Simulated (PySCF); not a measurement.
**NMR shielding calculation, with input and output: CH8Ge2OS**

CH8Ge2OS, SMILES C[S][GeH2][O][GeH3], computed with GIAO PBE0/pcSseg-1 NMR shielding, non-relativistic, gas phase (PySCF 2.14.0).

The geometry comes from this level: GFN2-xTB. Figures and captions count atoms from 1; the log counts them from 0 in places.

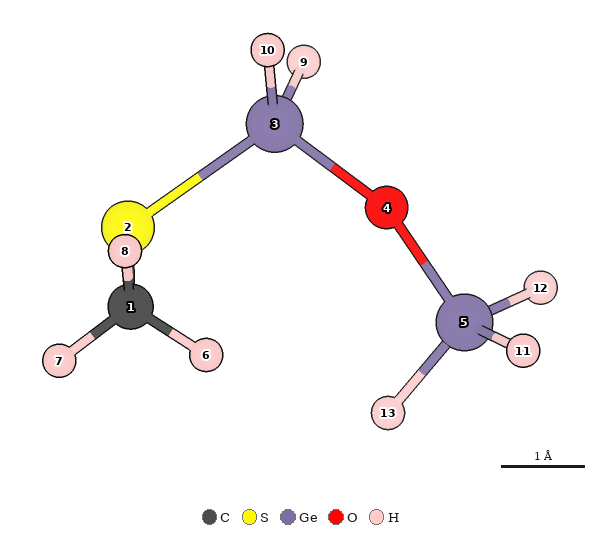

**Figure 1.** The input geometry (ball-and-stick view, seen at a tilt; atoms are numbered from 1 in the order of the input). Sticks mark near contacts.

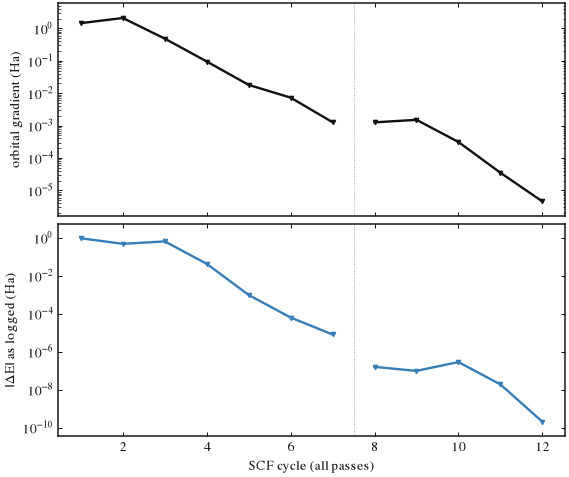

**Figure 2.** Convergence of the self-consistent field: orbital gradient and size of the energy change against the SCF cycle. The dotted line marks the change from a coarse to the final integration grid. The first 7 cycles use a coarse grid, the final grid takes over at cycle 8, and the field converges after 12 cycles in all.

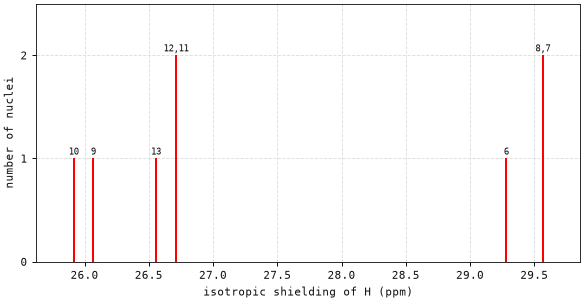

**Figure 3.** Isotropic shieldings of the hydrogen nuclei in this fixed geometry, labelled by atom number; shielding grows to the right, so chemical shift grows to the left. The least shielded is H10 (25.9 ppm), the most shielded H7 (29.6 ppm).

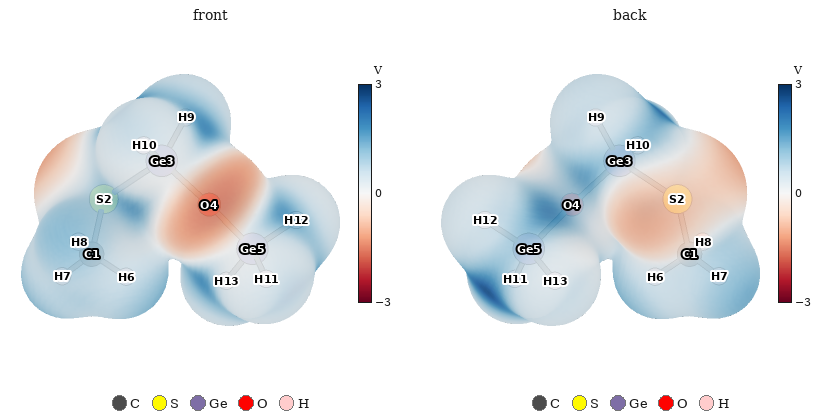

**Figure 4.** The molecular electrostatic potential painted on the density surface at 0.004 e/bohr³, seen face on and from behind; red is negative and blue positive. A positive charge is drawn to the negative regions and a negative charge to the positive ones. Its dipole moment is 1.00 D.

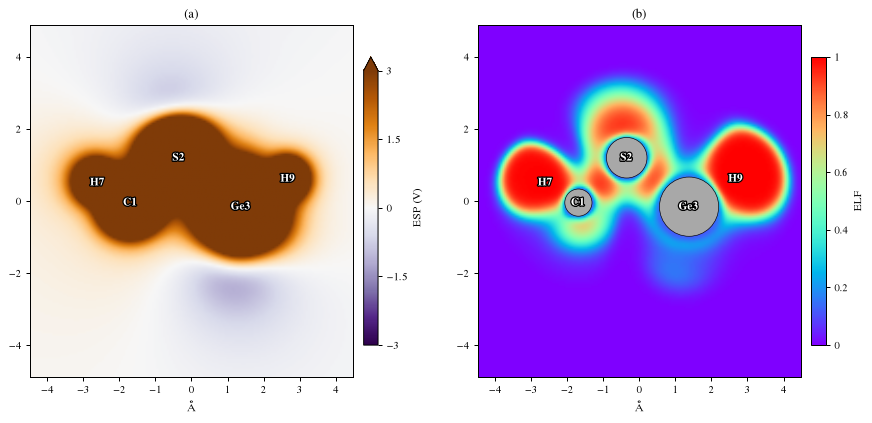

**Figure 5.** (a) molecular electrostatic potential; (b) electron localisation function on the plane of atoms S2, C1 and H7. Grey discs, where drawn, cover atomic cores. The section cuts through C, S, Ge and H sites. C–S (1.83 Å): the ELF peaks at about 0.90 between the atoms, which marks localised, shared-pair bonding. Ge–S (2.20 Å): the ELF peaks at about 0.90 in the valence shell of S, 0.9 Å from its nucleus, and is about 0.80 at the midpoint. Ge–H (1.51 Å): the ELF climbs to about 1 towards the hydrogen.

These pictures come from the run below.

Input:
```
{"job": {"kind": "nmr", "xc": "PBE0", "basis": "pcSseg-1"}, "charge": 0, "multiplicity": 1}
C      2.123653     0.332387    -0.811131
S      1.476628    -1.343696    -1.150164
Ge    -0.028513    -1.461305     0.448611
O     -1.036360    -0.024834     0.414602
Ge    -2.053533     0.953663    -0.610258
H      1.329043     1.064360    -0.937932
H      2.912333     0.507017    -1.534924
H      2.525858     0.378778     0.197179
H     -0.895831    -2.683885     0.262335
H      0.537263    -1.344789     1.846814
H     -2.157157     2.226260     0.169740
H     -3.363334     0.244914    -0.768411
H     -1.374439     1.151615    -1.937151
```

The first line tells a small driver script what to run in PySCF; the rest is the geometry in Å.

Run as:
```bash
OMP_NUM_THREADS=1 python <driver script> task.json out
```

What the program printed:
```
coarse grid: 51288 points
cycle   1  E = -4668.9102412955  dE = -9.421e-01  |g| = 1.463e+00  |ddm| = 3.476e+00
cycle   2  E = -4668.4301970905  dE =  4.800e-01  |g| = 2.104e+00  |ddm| = 2.126e+00
cycle   3  E = -4669.0747759802  dE = -6.446e-01  |g| = 4.853e-01  |ddm| = 1.741e+00
cycle   4  E = -4669.1169671585  dE = -4.219e-02  |g| = 9.539e-02  |ddm| = 3.804e-01
cycle   5  E = -4669.1179353919  dE = -9.682e-04  |g| = 1.806e-02  |ddm| = 8.097e-02
cycle   6  E = -4669.1179980808  dE = -6.269e-05  |g| = 7.317e-03  |ddm| = 2.499e-02
cycle   7  E = -4669.1180061093  dE = -8.029e-06  |g| = 1.270e-03  |ddm| = 6.061e-03
final grid: 103216 points
cycle   8  E = -4669.1179870400  dE = -1.579e-07  |g| = 1.261e-03  |ddm| = 2.248e-03
cycle   9  E = -4669.1179869429  dE =  9.709e-08  |g| = 1.507e-03  |ddm| = 1.662e-03
cycle  10  E = -4669.1179872256  dE = -2.827e-07  |g| = 3.123e-04  |ddm| = 1.026e-03
cycle  11  E = -4669.1179872444  dE = -1.878e-08  |g| = 3.512e-05  |ddm| = 2.272e-04
cycle  12  E = -4669.1179872446  dE = -2.037e-10  |g| = 4.554e-06  |ddm| = 3.436e-05
converged SCF energy = -4669.1179872446

GIAO shielding tensors (ppm)
atom      isotropic    diamagn.    paramagn.     s11        s22        s33       span
  0 C      172.676     251.539     -78.862    163.225    165.431    189.373     26.148
  1 S      653.526    1057.796    -404.269    554.966    629.480    776.133    221.166
  2 Ge    1305.564    2756.581   -1451.017   1158.707   1313.201   1444.785    286.077
  3 O      343.213     410.616     -67.403    254.943    351.509    423.187    168.243
  4 Ge    1411.707    2756.254   -1344.547   1277.998   1322.385   1634.737    356.739
  5 H       29.283      32.649      -3.366     21.964     29.880     36.004     14.040
  6 H       29.588      28.974       0.615     23.892     26.351     38.522     14.631
  7 H       29.545      30.908      -1.362     24.276     27.047     37.313     13.037
  8 H       26.069      28.504      -2.435     19.158     21.055     37.994     18.835
  9 H       25.916      29.253      -3.337     18.589     21.448     37.711     19.122
 10 H       26.722      29.009      -2.287     19.585     22.424     38.157     18.572
 11 H       26.703      28.459      -1.756     19.516     22.408     38.186     18.670
 12 H       26.556      29.330      -2.773     18.817     24.420     36.432     17.615
```

Key numbers:

```csv
quantity,value
outcome,converged
total energy,−4669.117987 hartree
HOMO,−7.01 eV
LUMO,−0.02 eV
dipole moment,1.00 D
"isotropic shielding, C",172.7 ppm
"isotropic shielding, S",653.5 ppm
"isotropic shielding, Ge",1305.6 to 1411.7 ppm
"isotropic shielding, O",343.2 ppm
"isotropic shielding, H",25.9 to 29.6 ppm
hardware,"1 CPU thread, shared host"
wall time,36 s
peak memory,0.9 GiB
```

Remarks:

Spin–orbit coupling is left out, which matters for the heavy atoms.

Hardware: one thread of Arm Neoverse V1. The machine was shared with other jobs.
